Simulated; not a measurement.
# The band structure of In₂Se₃ quintuple layer monolayer

In₂Se₃ quintuple layer monolayer, a = 3.960 Å in the plane. These bands were computed with PBE (a plane-wave cutoff of 420 eV and 12 × 12 × 1 k-points). Zero is the top of the valence band.

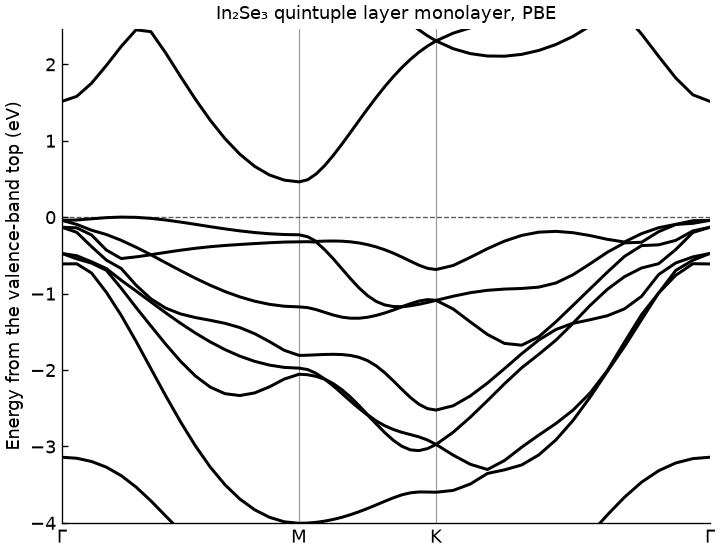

On the lines shown, the highest filled state is between Γ and M (about 25 % of the way from Γ), the lowest empty one at M. That makes an indirect gap of 0.46 eV. Vertical transitions start at 0.69 eV, at M. Spin–orbit coupling is left out.

| point | highest filled (eV) | lowest empty (eV) | difference (eV) |
| --- | --- | --- | --- |
| Γ | −0.04 | 1.51 | 1.56 |
| M | −0.23 | 0.46 | 0.69 |
| K | −0.69 | 2.31 | 2.99 |

Measured cost: 29 s on 2 threads of Arm Neoverse V2, shared host (SCF, bands and DOS, PBE-D3(BJ), In2Se3, 5 atoms, k-mesh 12×12×1, cutoff 420 eV).
